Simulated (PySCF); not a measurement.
**C4H4N2 (pyrimidine): levels of theory compared**

Aim: a comparison of 6 runs (HF/STO-3G, M06-2X/3-21G, PBE0/def2-SVP, TPSS/def2-SVPD, PBE0/6-311+G**, MP2/6-311G**) of C4H4N2 (pyrimidine). 

Program for the calculation: PySCF 2.14.0.

### Step 1. The system as given

C4H4N2: 10 atoms, total charge 0, spin state singlet. As SMILES, `c1cncnc1`. The coordinates come from a GFN2-xTB relaxation.

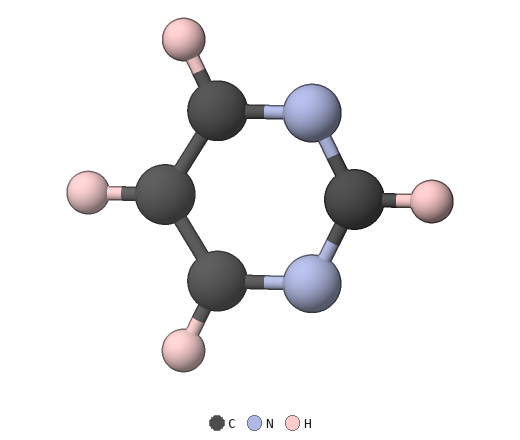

Viewed from a chosen angle; carbon dark grey, nitrogen light blue, hydrogen pink.

### Step 2. Energy and forces at HF/STO-3G (run 1)

The input, calc.py:

```python
# pyrimidine
from pyscf import gto

system = gto.M(
    atom='''
C        0.717220      -0.363280      -0.809690
C       -0.139470      -1.229320      -0.145630
N       -0.972040      -0.809880       0.794420
C       -0.948900       0.480550       1.072870
N       -0.181080       1.393870       0.506860
C        0.649690       0.970770      -0.432570
H        1.395610      -0.705540      -1.573890
H       -0.167170      -2.289360      -0.364820
H       -1.629430       0.824850       1.841410
H        1.275570       1.727350      -0.888970
''',
    charge=0,
    max_memory=1860,
    basis='sto-3g',
    verbose=3,
)

mf = system.RHF()
mf.conv_tol = 1e-10
mf.kernel()
if not mf.converged:
    mf = mf.newton().run(mf.mo_coeff, mf.mo_occ)

energy = mf.e_tot
print('E(%s) = %.9f' % ('HF', energy))
grad = mf.nuc_grad_method().kernel()
mf.analyze()
```

The run is started by

```console
$ OMP_NUM_THREADS=1 python calc.py
```

Log:

```text
converged SCF energy = -259.382115079808
E(HF) = -259.382115080
--------------- RHF gradients ---------------
         x                y                z
0 C     0.0010332636    -0.0008240078    -0.0011112643
1 C    -0.0219734930     0.0069286063     0.0237573434
2 N     0.0282236175     0.0345724064    -0.0206118514
3 C     0.0178017534    -0.0089471000    -0.0197093597
4 N    -0.0013332766    -0.0481884060    -0.0099240102
5 C    -0.0197043594     0.0144353028     0.0229495068
6 H    -0.0018302497     0.0010305389     0.0021665359
7 H    -0.0023613203     0.0041636075     0.0033543429
8 H     0.0042135732    -0.0021899532    -0.0048757903
9 H    -0.0040695087    -0.0009809949     0.0040045469
----------------------------------------------
**** MO energy ****
MO #1   energy= -15.3627433384798  occ= 2
MO #2   energy= -15.3626562270967  occ= 2
MO #3   energy= -11.1236404052766  occ= 2
MO #4   energy= -11.1052404516356  occ= 2
MO #5   energy= -11.1051351251965  occ= 2
MO #6   energy= -11.0677860738778  occ= 2
MO #7   energy= -1.28030693592828  occ= 2
MO #8   energy= -1.15155050282524  occ= 2
MO #9   energy= -1.02905536964633  occ= 2
MO #10  energy= -0.841323683499222 occ= 2
MO #11  energy= -0.837629444166959 occ= 2
MO #12  energy= -0.699357165086756 occ= 2
MO #13  energy= -0.638578211411394 occ= 2
MO #14  energy= -0.611028680855845 occ= 2
MO #15  energy= -0.54726753755385  occ= 2
MO #16  energy= -0.539534452313326 occ= 2
MO #17  energy= -0.53368447225105  occ= 2
MO #18  energy= -0.396589467269727 occ= 2
MO #19  energy= -0.363043565648125 occ= 2
MO #20  energy= -0.335056365019446 occ= 2
MO #21  energy= -0.332189787123577 occ= 2
MO #22  energy= 0.224786596270237  occ= 0
MO #23  energy= 0.228091714096128  occ= 0
MO #24  energy= 0.468883480998397  occ= 0
MO #25  energy= 0.585322773574261  occ= 0
MO #26  energy= 0.653260021886852  occ= 0
MO #27  energy= 0.675437129225182  occ= 0
MO #28  energy= 0.694485587311724  occ= 0
MO #29  energy= 0.73982905222802   occ= 0
MO #30  energy= 0.777283297655345  occ= 0
MO #31  energy= 0.867976193605642  occ= 0
MO #32  energy= 0.890263303342473  occ= 0
MO #33  energy= 1.0312958305246    occ= 0
MO #34  energy= 1.08937981935074   occ= 0
 ** Mulliken atomic charges  **
charge of    0C =     -0.05864
charge of    1C =      0.04976
charge of    2N =     -0.16961
charge of    3C =      0.09621
charge of    4N =     -0.16961
charge of    5C =      0.04983
charge of    6H =      0.05433
charge of    7H =      0.04937
charge of    8H =      0.04903
charge of    9H =      0.04933
Dipole moment(X, Y, Z, Debye):  1.34551, -0.68088, -1.51783
```

Run time: 1.7 s. Hardware: 1 thread of Intel Xeon Platinum 8488C (Sapphire Rapids), shared host; peak memory 0.12 GiB.

### Step 3. Energy and gradient at M06-2X/3-21G (run 2)

The input, run.py:

```python
from pyscf import gto, dft

system = gto.M(
    atom='''
C      0.717220    -0.363280    -0.809690
C     -0.139470    -1.229320    -0.145630
N     -0.972040    -0.809880     0.794420
C     -0.948900     0.480550     1.072870
N     -0.181080     1.393870     0.506860
C      0.649690     0.970770    -0.432570
H      1.395610    -0.705540    -1.573890
H     -0.167170    -2.289360    -0.364820
H     -1.629430     0.824850     1.841410
H      1.275570     1.727350    -0.888970
''',
    basis='3-21g',
    verbose=3,
    spin=0,
    max_memory=1860,
)

mf = dft.RKS(system, xc='m06-2x')
mf.grids.level = 5
mf.conv_tol = 1e-10
mf.kernel()
if not mf.converged:
    mf = mf.newton().run(mf.mo_coeff, mf.mo_occ)

etot = mf.e_tot
print('E = %.10f Eh' % etot)
grad = mf.nuc_grad_method().kernel()
dip = mf.dip_moment()
pop, q = mf.mulliken_pop()
```

The run is started by

```console
$ OMP_NUM_THREADS=1 python run.py
```

Log:

```text
converged SCF energy = -262.729790210216
E = -262.7297902102 Eh
--------------- RKS gradients ---------------
         x                y                z
0 C    -0.0031204942     0.0012687697     0.0035621498
1 C    -0.0110885472     0.0194338033     0.0156792318
2 N     0.0133463507     0.0149246145    -0.0101314598
3 C     0.0254271378    -0.0128685290    -0.0283344374
4 N     0.0003618346    -0.0217952773    -0.0054921733
5 C    -0.0197625750    -0.0035394589     0.0188781986
6 H    -0.0012340018     0.0007112435     0.0014682985
7 H    -0.0021444293     0.0003869973     0.0022646127
8 H    -0.0001328637     0.0000114805     0.0000293166
9 H    -0.0016404797     0.0014662993     0.0021121879
----------------------------------------------
Dipole moment(X, Y, Z, Debye):  1.53034, -0.77452, -1.72563
 ** Mulliken pop  **
pop of  0 C 1s            1.98767
pop of  0 C 2s            0.40073
pop of  0 C 3s            0.92600
pop of  0 C 2px           0.52501
pop of  0 C 2py           0.61997
pop of  0 C 2pz           0.52482
pop of  0 C 3px           0.50836
pop of  0 C 3py           0.26726
pop of  0 C 3pz           0.53413
pop of  1 C 1s            1.98652
pop of  1 C 2s            0.41366
pop of  1 C 3s            0.77764
pop of  1 C 2px           0.51516
pop of  1 C 2py           0.61540
pop of  1 C 2pz           0.51266
pop of  1 C 3px           0.34883
pop of  1 C 3py           0.41965
pop of  1 C 3pz           0.34004
pop of  2 N 1s            1.98989
pop of  2 N 2s            0.39820
pop of  2 N 3s            1.40440
pop of  2 N 2px           0.58533
pop of  2 N 2py           0.65296
pop of  2 N 2pz           0.56412
pop of  2 N 3px           0.68803
pop of  2 N 3py           0.61402
pop of  2 N 3pz           0.62587
pop of  3 C 1s            1.98587
pop of  3 C 2s            0.42199
pop of  3 C 3s            0.67053
pop of  3 C 2px           0.52125
pop of  3 C 2py           0.59276
pop of  3 C 2pz           0.52624
pop of  3 C 3px           0.42450
pop of  3 C 3py           0.17713
pop of  3 C 3pz           0.44675
pop of  4 N 1s            1.98989
pop of  4 N 2s            0.39819
pop of  4 N 3s            1.40453
pop of  4 N 2px           0.52984
pop of  4 N 2py           0.73118
pop of  4 N 2pz           0.54144
pop of  4 N 3px           0.53983
pop of  4 N 3py           0.82299
pop of  4 N 3pz           0.56499
pop of  5 C 1s            1.98652
pop of  5 C 2s            0.41366
pop of  5 C 3s            0.77754
pop of  5 C 2px           0.50887
pop of  5 C 2py           0.62415
pop of  5 C 2pz           0.51018
pop of  5 C 3px           0.40178
pop of  5 C 3py           0.34511
pop of  5 C 3pz           0.36155
pop of  6 H 1s            0.47210
pop of  6 H 2s            0.29865
pop of  7 H 1s            0.47783
pop of  7 H 2s            0.27805
pop of  8 H 1s            0.48094
pop of  8 H 2s            0.27093
pop of  9 H 1s            0.47785
pop of  9 H 2s            0.27807
 ** Mulliken atomic charges  **
charge of    0C =     -0.29394
charge of    1C =      0.07044
charge of    2N =     -0.52281
charge of    3C =      0.23297
charge of    4N =     -0.52287
charge of    5C =      0.07064
charge of    6H =      0.22925
charge of    7H =      0.24412
charge of    8H =      0.24813
charge of    9H =      0.24408
```

Wall time 22 s (1 thread of Intel Xeon Platinum 8488C (Sapphire Rapids), shared host); peak memory 0.63 GiB.

Run 3 isn't shown in full; the table further down has it.

### Step 4. Energy and gradient at TPSS/def2-SVPD (run 4)

The input, input.xyz:

```xyz
10
C4H4N2
C      0.717220    -0.363280    -0.809690
C     -0.139470    -1.229320    -0.145630
N     -0.972040    -0.809880     0.794420
C     -0.948900     0.480550     1.072870
N     -0.181080     1.393870     0.506860
C      0.649690     0.970770    -0.432570
H      1.395610    -0.705540    -1.573890
H     -0.167170    -2.289360    -0.364820
H     -1.629430     0.824850     1.841410
H      1.275570     1.727350    -0.888970
```

The input, calc.py:

```python
import pyscf.grad
from pyscf import gto, dft

system = gto.Mole()
system.atom = 'input.xyz'
system.verbose = 4
system.max_memory = 1860
system.basis = 'def2-svpd'
system.charge = 0
system.build()

mf = dft.RKS(system)
mf.xc = 'tpss'
mf.grids.level = 5
mf.conv_tol = 1e-10
mf.kernel()
if not mf.converged:
    mf = mf.newton().run(mf.mo_coeff, mf.mo_occ)

energy = mf.e_tot
print('Final energy', energy)
grad = mf.Gradients().kernel()
dip = mf.dip_moment()
pop, q = mf.mulliken_pop()
```

The run is started by

```console
$ OMP_NUM_THREADS=1 python calc.py
```

Log:

```text
PySCF version 2.14.0

[... 83 lines left out ...]
converged SCF energy = -264.191976475267
Final energy -264.19197647526653
[... 12 lines left out ...]
Dipole moment(X, Y, Z, Debye):  1.43884, -0.72812, -1.62247
[... 124 lines left out ...]
pop of  6 H 2py           0.00476
pop of  6 H 2pz           0.00968
pop of  6 H 3px           0.01922
pop of  6 H 3py          -0.03163
pop of  6 H 3pz           0.02483
pop of  7 H 1s            0.79181
pop of  7 H 2s            0.28798
pop of  7 H 2px           0.00304
pop of  7 H 2py           0.01424
pop of  7 H 2pz           0.00333
pop of  7 H 3px           0.00260
pop of  7 H 3py           0.01259
pop of  7 H 3pz           0.00578
pop of  8 H 1s            0.79439
pop of  8 H 2s            0.46920
pop of  8 H 2px           0.00774
pop of  8 H 2py           0.00272
pop of  8 H 2pz           0.00915
pop of  8 H 3px           0.02505
pop of  8 H 3py           0.04971
pop of  8 H 3pz           0.02225
pop of  9 H 1s            0.79185
pop of  9 H 2s            0.28757
pop of  9 H 2px           0.00685
pop of  9 H 2py           0.00886
pop of  9 H 2pz           0.00489
pop of  9 H 3px           0.01237
pop of  9 H 3py          -0.00128
pop of  9 H 3pz           0.00973
 ** Mulliken atomic charges  **
charge of    0C =     -0.16360
charge of    1C =      0.46112
charge of    2N =     -0.53238
charge of    3C =      0.85381
charge of    4N =     -0.53252
charge of    5C =      0.46046
charge of    6H =      0.07552
charge of    7H =     -0.12137
charge of    8H =     -0.38020
charge of    9H =     -0.12084
```

Run time: 99 s. Hardware: 1 thread of Intel Xeon Platinum 8488C (Sapphire Rapids), shared host; peak memory 1.8 GiB.

Run 5 isn't shown in full; the table further down has it.

### Step 5. Energy and gradient at MP2/6-311G(d,p) (run 6)

The input, input.py:

```python
import pyscf.grad
from pyscf import gto, mp

mol = gto.Mole()
mol.atom = '''
C        0.717220      -0.363280      -0.809690
C       -0.139470      -1.229320      -0.145630
N       -0.972040      -0.809880       0.794420
C       -0.948900       0.480550       1.072870
N       -0.181080       1.393870       0.506860
C        0.649690       0.970770      -0.432570
H        1.395610      -0.705540      -1.573890
H       -0.167170      -2.289360      -0.364820
H       -1.629430       0.824850       1.841410
H        1.275570       1.727350      -0.888970
'''
mol.max_memory = 1860
mol.spin = 0
mol.basis = '6-311g**'
mol.verbose = 4
mol.build()

mf = mol.RHF()
mf.conv_tol = 1e-10
mf.kernel()
if not mf.converged:
    mf = mf.newton().run(mf.mo_coeff, mf.mo_occ)

pt = mp.MP2(mf, frozen=6).run()
e_final = pt.e_tot
print(f'total energy: {e_final:.8f} hartree')
grad = pt.Gradients().kernel()
mf.analyze()
```

The run is started by

```console
$ OMP_NUM_THREADS=1 python input.py
```

Log:

```text
PySCF version 2.14.0

[... 94 lines left out ...]
DFT Exchange-Correlation Energy =      -35.437669321396527
[... 13 lines left out ...]
MO #12  energy= -0.742338240396968 occ= 2
[... 11 lines left out ...]
MO #24  energy= 0.153492332647479  occ= 0
[... 11 lines left out ...]
MO #36  energy= 0.554952982264097  occ= 0
[... 11 lines left out ...]
MO #48  energy= 0.852908904121696  occ= 0
[... 11 lines left out ...]
MO #60  energy= 1.21436642502242   occ= 0
[... 11 lines left out ...]
MO #72  energy= 1.78556698387661   occ= 0
[... 11 lines left out ...]
MO #84  energy= 2.24331390448799   occ= 0
[... 11 lines left out ...]
MO #96  energy= 2.8193660402965    occ= 0
[... 11 lines left out ...]
MO #108 energy= 3.29380208822583   occ= 0
[... 11 lines left out ...]
MO #120 energy= 4.34342794359565   occ= 0
[... 11 lines left out ...]
MO #132 energy= 37.0968773598638   occ= 0
[... 106 lines left out ...]
pop of  5 C 3dyz          0.00254
pop of  5 C 3dz^2         0.00258
pop of  5 C 3dxz          0.00313
pop of  5 C 3dx2-y2       0.00293
pop of  6 H 1s            0.86893
pop of  6 H 2s            0.00884
pop of  6 H 3s            0.00240
pop of  6 H 2px           0.00067
pop of  6 H 2py           0.00029
pop of  6 H 2pz           0.00080
pop of  7 H 1s            0.86678
pop of  7 H 2s            0.01084
pop of  7 H 3s            0.00273
pop of  7 H 2px           0.00024
pop of  7 H 2py           0.00159
pop of  7 H 2pz           0.00023
pop of  8 H 1s            0.86358
pop of  8 H 2s            0.01228
pop of  8 H 3s            0.00296
pop of  8 H 2px           0.00078
pop of  8 H 2py           0.00072
pop of  8 H 2pz           0.00091
pop of  9 H 1s            0.86684
pop of  9 H 2s            0.01084
pop of  9 H 3s            0.00273
pop of  9 H 2px           0.00055
pop of  9 H 2py           0.00115
pop of  9 H 2pz           0.00036
 ** Mulliken atomic charges  **
charge of    0C =     -0.19123
charge of    1C =      0.09227
charge of    2N =     -0.32537
charge of    3C =      0.18526
charge of    4N =     -0.32533
charge of    5C =      0.09243
charge of    6H =      0.11808
charge of    7H =      0.11758
charge of    8H =      0.11878
charge of    9H =      0.11753
Dipole moment(X, Y, Z, Debye):  1.48322, -0.75004, -1.67214
```

It took 44 s on 1 thread of Intel Xeon Platinum 8488C (Sapphire Rapids), shared host; peak memory 1.5 GiB.

### Step 6. Overview of the runs

| run | level | integration grid | frozen core orbitals | energy (Eh) | dipole moment (D) of the reference | HOMO energy (eV) | LUMO energy (eV) | wall time |
| --- | --- | --- | --- | --- | --- | --- | --- | --- |
| 1 | HF/STO-3G | – | – | -259.382115 | 2.14 | -9.04 | 6.12 | 1.7 s |
| 2 | M06-2X/3-21G | 5 | – | -262.729790 | 2.43 | -8.42 | 0.12 | 22 s |
| 3 | PBE0/def2-SVP | 5 | – | -263.821512 | 2.26 | -7.27 | -1.13 | 30 s |
| 4 | TPSS/def2-SVPD | 5 | – | -264.191976 | 2.29 | -5.95 | -2.11 | 99 s |
| 5 | PBE0/6-311+G** | 5 | – | -264.079552 | 2.42 | -7.45 | -1.34 | 77 s |
| 6 | MP2/6-311G** | – | 6 | -263.623818 | 2.36 | -10.31 | 2.79 | 44 s |

### Step 7. Summary of results

| quantity | value |
| --- | --- |
| run 6: total energy | -263.62382 Eh |
| run 6: dipole moment (Hartree–Fock density) | 2.36 D |
| run 6: HOMO energy (Hartree–Fock orbitals) | -10.31 eV |
| run 6: LUMO energy (Hartree–Fock orbitals) | 2.79 eV |
| run 6: HOMO–LUMO gap (Hartree–Fock orbitals) | 13.10 eV |
| run 6: correlation energy (6 core orbitals frozen) | -873.5 mEh |
| run 6: largest force on an atom | 1.250 eV/Å |

**Reading.** Over runs 1, 2, 3, 4, 5 the dipole moment (its size) runs from 2.14 D (HF/STO-3G) to 2.43 D (M06-2X/3-21G). The two ends differ in method and basis. Over runs 1, 2, 3, 4, 5 the HOMO–LUMO gap runs from 3.84 eV (TPSS/def2-SVPD) to 15.16 eV (HF/STO-3G). Totals of different functionals can't be ranked against each other. In run 1 the basis is minimal, so the values are rough. All runs together took 4.6 min, the longest 99 s.
